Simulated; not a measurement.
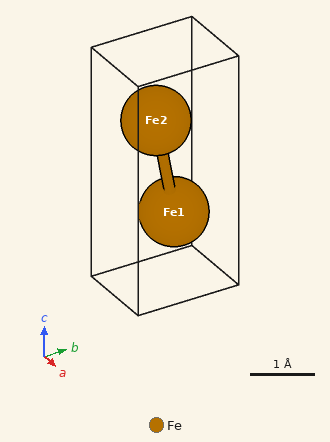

**Figure 1.** The input geometry (ball-and-stick view of the cell of the calculation, seen slightly off an axis; atoms are numbered from 1 in the order of the input). An atom can appear more than once, as a periodic image.

Fe: single-point calculation

- system: Fe (P6₃/mmc, 2 atoms in the cell)
- method: DFT, LDA, plane waves, PAW, spin-polarised

Figures and captions count atoms from 1; the log counts them from 0 in places.

### Output
```
Engine: dft, aarch64-unknown-linux-gnu
Pseudopotentials: kind: paw
Pseudopotential: Fe, paw, valence charge 16, recommended cutoff 420 eV (normal), Fe.paw
Functional definition: SPW92
  exchange = slater_x
  correlation = pw_c
Crystal: 2 atoms, lattice volume = 18.137 Å³
Basis set: ecut = 420 eV, 337 PW (Γ), exchange–correlation on 32×32×54 points (8 copies of the dense FFT grid, shifted against one another)
Bands: 23, of which v1, the nominal top of the filled ones, is band 16 counted from 1 (15 counted from 0)
Symmetry: 24 space group operations
Space group: P63/mmc (ITA 194), of the structure as read, at distance tolerance 2.6e-5 Å
Magnetic group: BNS 194.263 (UNI 1493), of the structure as read, at distance tolerance 2.6e-5 Å
k-points: 264 of 4400
Non-local potential: Fe, projectors of the file, l = 0: 3, l = 1: 2, l = 2: 3, l = 3: 1
PAW form: soft (Blöchl's): semilocal exchange-correlation on the pseudo side does not see the compensation charge
PAW frozen core: Fe, regenerated for the run's functional, and the local potential with it (the file was generated under x = pbe(κ = 0.804, μ = 0.2195149727645171), c = pbe(β = 0.06672455060314922))
PAW one-centre angular grid: Fe, 590 points (default); XC on 64 Gauss nodes
Initial density: superposition of atomic densities (chi_scale 0.1, normalization cell)
Starting moments: Σ|m| = 5 μB on 2 of 2 sites
Initial wavefunctions: pseudopotential atomic-orbital guess
Functional: x = slater, c = lda
SCF iter   1: F=—  HF=-8842.649498 eV  |F-HF|=—  |Δ(HF+E_count)|=         —  Δρ=4.08e-1 (↑4.08e-1 ↓1.88e-1)  dr2=6.99e0  dr2_m=1.42e1  M=0.289 μB ∫|m|=0.305 μB  β_m=0.30  ethr=3.10e-3  ⟨swp⟩=5.3  Hψ=46670  notcnv=0
Mixer restart at iter 1: flushing history
preconditioner: auto → none  [metal: Δε(μ)=0.005 eV  Ē_g=10.495 eV  σ=0.050 eV  W_gap=0.03  n_scr=2 (ndim 8)  ℏωp=34.9 eV  f_vac=0.000  D(μ)=1.76/eV (n_scr^D=22)  sad-step TF]
SCF iter   2: F=—  HF=-8839.139485 eV  |F-HF|=—  |Δ(HF+E_count)|=    3.51e0  Δρ=2.43e-1 (↑2.43e-1 ↓1.69e-1)  dr2=9.05e-1  dr2_m=6.97e0  M=0.303 μB ∫|m|=0.309 μB  β_m=0.55  ethr=3.10e-3  ⟨swp⟩=3.5  Hψ=28478  notcnv=0  defer=452
SCF iter   3: F=—  HF=-8840.615804 eV  |F-HF|=—  |Δ(HF+E_count)|=    1.48e0  Δρ=1.16e-1 (↑1.16e-1 ↓2.76e-2)  dr2=1.81e0  dr2_m=4.79e-1  M=0.090 μB ∫|m|=0.095 μB  β_m=0.50  ethr=2.83e-3  ⟨swp⟩=3.2  Hψ=24673  notcnv=0  defer=442
SCF iter   4: F=—  HF=-8840.086079 eV  |F-HF|=—  |Δ(HF+E_count)|=   5.30e-1  Δρ=1.80e-2 (↑5.88e-3 ↓1.80e-2)  dr2=5.55e-2  dr2_m=6.77e-3  M=0.027 μB ∫|m|=0.036 μB  β_m=0.75  ethr=2.83e-3  ⟨swp⟩=3.6  Hψ=27613  notcnv=0  defer=369
SCF iter   5: F=—  HF=-8840.158552 eV  |F-HF|=—  |Δ(HF+E_count)|=   7.25e-2  Δρ=7.87e-3 (↑7.87e-3 ↓7.82e-3)  dr2=2.63e-2  dr2_m=6.59e-5  M=0.001 μB ∫|m|=0.005 μB  β_m=0.87  ethr=1.73e-4  ⟨swp⟩=2.9  Hψ=22820  notcnv=0  defer=281
SCF iter   6: F=—  HF=-8840.154663 eV  |F-HF|=—  |Δ(HF+E_count)|=   3.89e-3  Δρ=3.51e-4 (↑3.51e-4 ↓3.01e-4)  dr2=4.43e-5  dr2_m=2.46e-7  M=0.000 μB ∫|m|=0.000 μB  β_m=0.82  ethr=8.20e-5  ⟨swp⟩=2.8  Hψ=19989  notcnv=0  defer=281
SCF iter   7: F=—  HF=-8840.154676 eV  |F-HF|=—  |Δ(HF+E_count)|=   1.32e-5  Δρ=6.26e-5 (↑6.26e-5 ↓4.91e-5)  dr2=3.87e-7  dr2_m=3.60e-8  M=0.000 μB ∫|m|=0.000 μB  β_m=0.85  ethr=1.38e-7  ⟨swp⟩=2.4  Hψ=19671  notcnv=0  defer=281
SCF iter   8: F=—  HF=-8840.154677 eV  |F-HF|=—  |Δ(HF+E_count)|=   4.62e-7  Δρ=2.16e-5 (↑1.11e-5 ↓2.16e-5)  dr2=1.23e-7  dr2_m=9.52e-9  M=0.000 μB ∫|m|=0.000 μB  β_m=0.92  ethr=1.21e-9  ⟨swp⟩=2.1  Hψ=17381  notcnv=0  defer=281
SCF iter   9: F=—  HF=-8840.154677 eV  |F-HF|=—  |Δ(HF+E_count)|=   8.07e-8  Δρ=4.23e-6 (↑1.91e-6 ↓4.23e-6)  dr2=1.57e-9  dr2_m=5.49e-10  M=0.000 μB ∫|m|=0.000 μB  β_m=0.83  ethr=3.84e-10  ⟨swp⟩=2.0  Hψ=15765  notcnv=0  defer=281
SCF iter  10: F=—  HF=-8840.154677 eV  |F-HF|=—  |Δ(HF+E_count)|=  5.89e-10  Δρ=6.06e-7 (↑3.11e-7 ↓6.06e-7)  dr2=2.17e-11  dr2_m=1.53e-11  M=0.000 μB ∫|m|=0.000 μB  β_m=0.91  ethr=4.92e-12  ⟨swp⟩=2.2  Hψ=19678  notcnv=0  defer=281
SCF iter  11: F=-8840.154677 eV  HF=-8840.154677 eV  |F-HF|=7.28e-12  |Δ(HF+E_count)|=  1.82e-12  Δρ=1.43e-7 (↑1.43e-7 ↓4.64e-8)  dr2=3.90e-12  dr2_m=5.16e-13  M=0.000 μB ∫|m|=0.000 μB  ethr=1.00e-12  ⟨swp⟩=7.5  Hψ=60625  notcnv=0
SCF 1 converged in 11 iterations: F = -8840.154677 eV  dr2 = 3.90e-12
  greatest PAW one-centre occupation: 1.000 electrons in one spin orbital (limit 2), on the Fe atom at site 1 (counted from 0), in its partial waves of l = 1
```

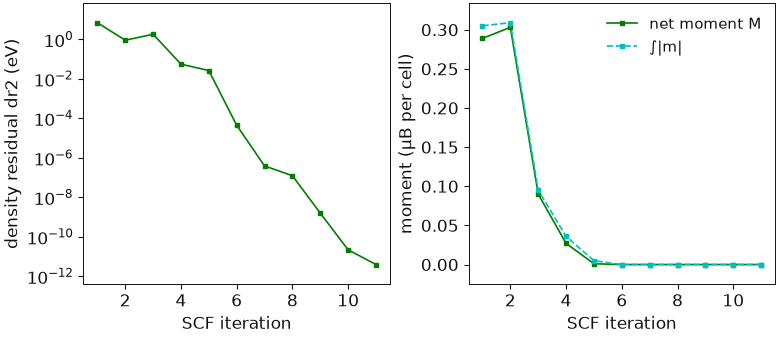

**Figure 2.** Convergence of the self-consistent field: density residual dr2 and magnetic moment against the SCF iteration. The residual comes down, with one marked jump up, by a factor of about 2, at step 3. The net moment goes from 0.3 to 0.0 μB per cell, and ∫|m| falls to zero.

```
WARN: the starting moments were not kept: the SCF closed with an absolute magnetisation of 9.0e-7 μB, where they sum to 5 μB in size (2 sites). That is at most 0.1 of that sum. Measured as dr2_m measures the in/out step, that magnetisation stands 6.9e-13 eV from none, at or under the dr2_threshold of 1.0e-7 eV: it is no larger than a step whose dr2_m would equal this threshold. The system may hold no moment; this SCF shows only that its start led to no more than that. To try another start: raise the starting moments (crystal.atoms[].spin, magnetization.per_species, magnetization.initial_magnetization, or on a non-collinear deck that types none of these the spinor_matrix: blocks that start its atoms; where the total moment is fixed, keep their sum and leave initial_magnetization as it is; typed ones take the place of any that the run laid by itself, positive ones on a crystal's lanthanoids without a Hubbard term where scf.initial_density.shell_occupations: [] is typed) or, if the notice of its spin-set hold's release reads "site moments contracting" or "site moments show no strong build", lengthen the hold (scf.mixing.spin_hold: { on: { confirm: 4 } }). Each may lead to a state that holds a moment. A second SCF, from the converged charge density, with the starting moments and any scf.initial_density.shell_occupations laid on it anew, would have followed, and was not run: the deck does not ask for one (magnetization.retry_lost_moments is false, the default). To let it run, set magnetization.retry_lost_moments: true and run the deck again, where that key's refused combinations let it; where memory then withholds it, that run's warning says so.
SCF converged after 11 iterations
Magnetization: 0.0000 μB (16.0000 up, 16.0000 down)
Absolute magnetization: 0.0000 μB (∫|ρ↑−ρ↓|, with the PAW one-centre terms)
Spin contamination: 0.0000 ħ² per cell (⟨S²⟩ above its minimum at these occupations)
Per-site moments (μB) at R_I (Å): [(3.6150547547936804e-7, 0.9555817802483467), (3.6150547544037747e-7, 0.9555817802483467)]
Free energy (F): -8840.154677 eV
Harris-Foulkes:  -8840.154677 eV  (|F-HF|=7.28e-12)
Internal energy: -8840.137432 eV  (E = F + TS)
E sigma→0 (E₀):  -8840.146054 eV
Entropy (-TS):   -0.017245 eV (-8.622 meV/atom)
Fermi energy:    23.807071 eV
--- Per-component energies (eV) ---
  E_band       = -267.591679
  E_kinetic    = 721.050973
  E_local      = -3566.816891  (includes V_loc(G=0)·N_el)
  E_nonlocal   = 433.423938
  E_hartree    = 1523.345505
  E_xc         = -241.059702
  E_vxc        = -312.094358  (∫ρ·V_xc dr)
  E_paw        = -2606.202965  (= ΣΔE_a)
  E_vpaw       = -589.848034  (= ΣTr[D̂ρ^β])
  E_aug_tail   = 0.001534  (compensation charges beyond the density's cutoff)
  E_ewald      = -5104.682893
  E_core_change = 0.803071  (= ΣΔE_core)
  E_smearing   = -0.017245  (= −TS)
  E_closure    = 0.000000  (closes the sum)
  Σ components = -8840.154677   (vs F -8840.154677, Δ=0.00e0)
--- Forces (eV/Å), atoms counted from 1 ---
  atom   1  Fe    -0.00000000     0.00000000     0.00000000
  atom   2  Fe     0.00000000    -0.00000000     0.00000000
  max |Σ_I F_I| component: 4.63e-18 eV/Å
--- Stress (GPa, compression-positive) ---
       20.135478       0.000000       0.000000
        0.000000      20.135478       0.000000
        0.000000       0.000000      20.142144
  P = ⅓ Tr σ = 20.1377 GPa (201.377 kbar)
--- Band table (eV; the first three rows and the last of 528) ---
  k-point 0 ↑: bands = ["-62.9083", "-62.6830", "-29.7771", "-28.9611", "-28.9611", "-28.8190", "-28.8190", "-28.7932", "14.1531", "18.0550", "21.7978", "21.7978", "21.9550", "22.3641", "22.3641", "22.7882", "22.7882", "24.3996", "24.6604", "24.6604", "33.7953", "46.0463", "49.9148"]
  k-point 1 ↑: bands = ["-62.9038", "-62.6876", "-29.7579", "-28.9582", "-28.9582", "-28.8219", "-28.8219", "-28.8139", "14.2561", "18.0557", "21.7500", "21.7500", "21.9146", "22.3195", "22.3195", "22.8887", "22.8887", "24.0761", "24.6607", "24.6607", "34.2702", "45.9646", "49.6733"]
  k-point 2 ↑: bands = ["-62.8905", "-62.7009", "-29.7017", "-28.9499", "-28.9499", "-28.8742", "-28.8303", "-28.8303", "14.5596", "18.0378", "21.6581", "21.6581", "21.8009", "22.1998", "22.1998", "23.1339", "23.1339", "23.2991", "24.6496", "24.6496", "35.5177", "45.7460", "49.0791"]
  k-point 263 ↓: bands = ["-62.6657", "-62.6639", "-29.5635", "-29.5582", "-29.3446", "-29.3005", "-28.9611", "-28.9550", "19.5828", "19.7108", "20.0689", "20.1012", "21.2024", "21.2208", "22.8665", "23.0701", "24.6788", "24.7245", "31.3370", "31.3616", "33.4194", "34.1279", "36.6874"]
--- Löwdin populations: 2 sites ---
  site symbol       q [e]    m [muB]
     0     Fe     15.8297     0.0000
     1     Fe     15.8297     0.0000
  spilling = 0.010647 (of n_electrons = 32.000000)
```

### File populations.tsv
```
# site	symbol	l	j	q_up	q_dn
# orbitals = lowdin
# n_electrons = 32.000000
# spilling = 0.010647
0	Fe	0_3S	-	0.988515	0.988515
0	Fe	0_4S	-	0.426075	0.426075
0	Fe	1_3P	-	2.997231	2.997231
0	Fe	2_3D	-	3.503007	3.503006
1	Fe	0_3S	-	0.988515	0.988515
1	Fe	0_4S	-	0.426075	0.426075
1	Fe	1_3P	-	2.997231	2.997231
1	Fe	2_3D	-	3.503007	3.503006
```

### File rho_z.tsv
```
# z_ang	rho[e/angstrom^3]	rho_spin[e/angstrom^3]
# format = dft-planar-average/11
# lattice	2.365687087	-0.000000000	0.000000000
# lattice	-1.182843543	2.048745115	0.000000000
# lattice	0.000000000	0.000000000	3.742174341
# sites	2
# site	26	0.000000000	1.365830076	0.935543585
# site	26	1.182843543	0.682915038	2.806630756
0.000000	4.412005e-1	-6.476129e-8
0.138599	4.802866e-1	-6.133351e-8
0.277198	6.596816e-1	-4.760553e-8
0.415797	1.093303e0	-1.844781e-8
0.554396	1.858433e0	2.987071e-8
0.692995	2.867124e0	9.444754e-8
0.831594	3.730939e0	1.524538e-7
0.970193	3.940448e0	1.669711e-7
1.108792	3.351394e0	1.266097e-7
1.247391	2.349422e0	6.096652e-8
1.385990	1.433758e0	3.186888e-9
1.524590	8.381380e-1	-3.521889e-8
1.663189	5.452371e-1	-5.611783e-8
1.801788	4.497406e-1	-6.397992e-8
1.940387	4.497406e-1	-6.397992e-8
2.078986	5.452371e-1	-5.611783e-8
2.217585	8.381380e-1	-3.521889e-8
2.356184	1.433758e0	3.186888e-9
2.494783	2.349422e0	6.096652e-8
2.633382	3.351394e0	1.266097e-7
2.771981	3.940448e0	1.669711e-7
2.910580	3.730939e0	1.524538e-7
3.049179	2.867124e0	9.444754e-8
3.187778	1.858433e0	2.987071e-8
3.326377	1.093303e0	-1.844781e-8
3.464976	6.596816e-1	-4.760553e-8
3.603575	4.802866e-1	-6.133351e-8
```

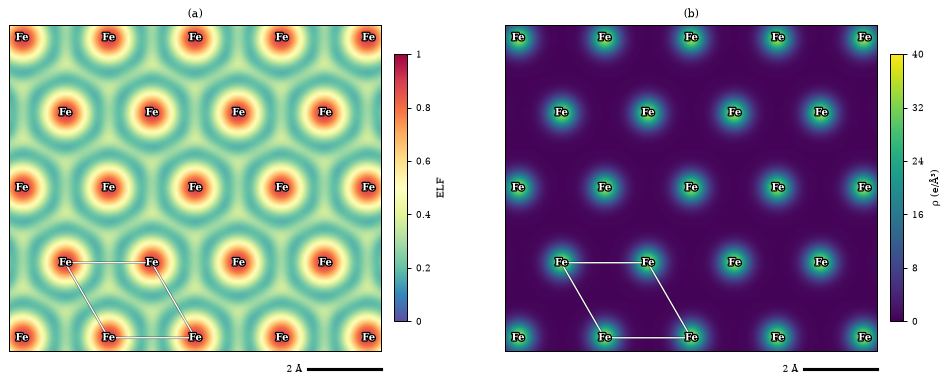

**Figure 3.** (a) electron localisation function; (b) valence electron density on the (001) plane of the conventional cell. The section cuts through Fe sites. Fe–Fe (2.37 Å): ρ is about 0.45 e/Å³ halfway; the ELF is about 0.30 at the midpoint (no localised pair between them). Away from the nuclei the density in this plane falls to 0.37 e/Å³ at its lowest. The strong features right at Fe lie inside the PAW spheres (semicore, d or f shells) and say nothing about bonding. In a PAW calculation such maps are meaningful between the atoms, not at the nuclei.

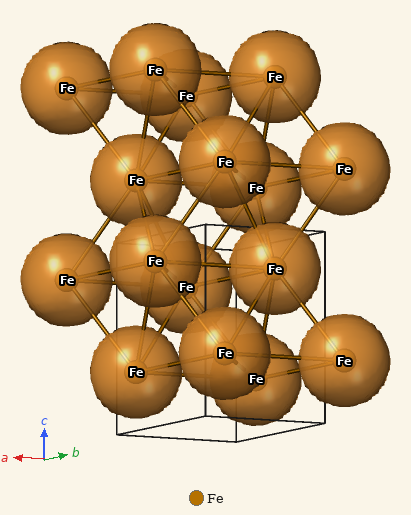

**Figure 4.** Isosurface of the valence pseudo-density at 0.8 e/Å³ (orange), seen at an oblique angle. Sticks mark near contacts. The outline is the cell set on symmetry axes. At this value the density breaks into separate islands; it holds about 80 % of the electrons treated as valence (semicore included). It is pinched off along the Fe–Fe (2.32 Å) and Fe–Fe (2.37 Å) contacts. On the grid the lowest density along these lines, outside the cores, is 0.49 e/Å³ (Fe–Fe, 2.32 Å) and 0.45 e/Å³ (Fe–Fe, 2.37 Å).

This output came from the following input.

### Input
```yaml
crystal:
  lattice:
    - [2.3656870867, 0.0, 0.0]
    - [-1.1828435433, 2.0487451145, 0.0]
    - [0.0, 0.0, 3.7421743411]
  atoms:
    - { symbol: Fe, position: [0.3333333333, 0.6666666667, 0.25], spin: 2.5 }
    - { symbol: Fe, position: [0.6666666667, 0.3333333333, 0.75], spin: 2.5 }
magnetization:
  spin_polarized: true
kpoints:
  mp_grid: { grid: [20, 20, 11] }
scf:
  occupations: { method: fermi_dirac, width: 0.05 }
hamiltonian:
  xc: lda
  pseudopotentials: { kind: paw }
output:
  forces: true
  stress: true
  eigenvalues: true
  populations: true
  write_density: true
  write_potential: true
  elf: true
  volumetric_format: npy
basis:
  xc_grid: 2
```

Command:
```bash
dft run input.yaml --threads 1 --pin off --max-ram 3072MiB --backend cpu --events-out ev --progress --plain --runs-dir out
```

### Key numbers

| quantity | value |
| --- | --- |
| outcome | converged |
| space group (tolerance 0.01 Å) | P6₃/mmc (194) |
| electrons treated | 32 |
| free energy | −8840.1547 eV |
| Fermi energy | 23.807 eV |
| net moment of the cell | 0.00 μB |
| integrated absolute moment | 0.00 μB |
| pressure | 20.14 GPa |
| largest force (length of the vector) | under 0.001 eV/Å |
| hardware | 1 thread of Arm Neoverse V1, 112 GiB of memory available, shared host |
| wall time | 27 s |
| peak memory | 0.46 GiB |

### Notes

Settings chosen away from the usual ones: scf.occupations.method = "fermi_dirac", scf.occupations.width = 0.05, basis.xc_grid = 2. The program warns: some starting moments were not kept. The cell is under a pressure of 20 GPa at this level, so it is not at its equilibrium volume.
